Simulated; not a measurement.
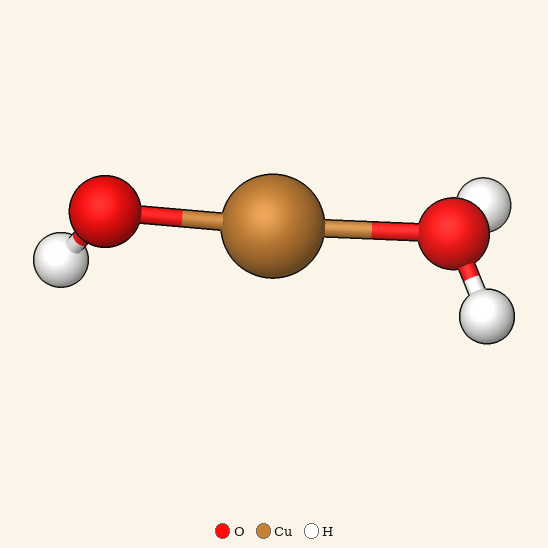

Source: calculation with the program.

The picture shows a molecular structure as a ball-and-stick model. Every bond is drawn as one stick, whatever its order.

Charge 0, singlet. Geometry: moved along internal coordinates away from the minimum.

Identify the structure.

It has 6 atoms: 1 copper, 3 hydrogen and 2 oxygen (CuH3O2). SMILES: `[OH][Cu-][OH2+]`. Coordination: 1 O bent; 1 Cu linear; 1 O trigonal pyramidal.

Run time: the PBE-D4/def2-TZVPP run behind this (6 atoms in its input) took 1.4 s on 4 threads (processor not recorded). The program was a development build.
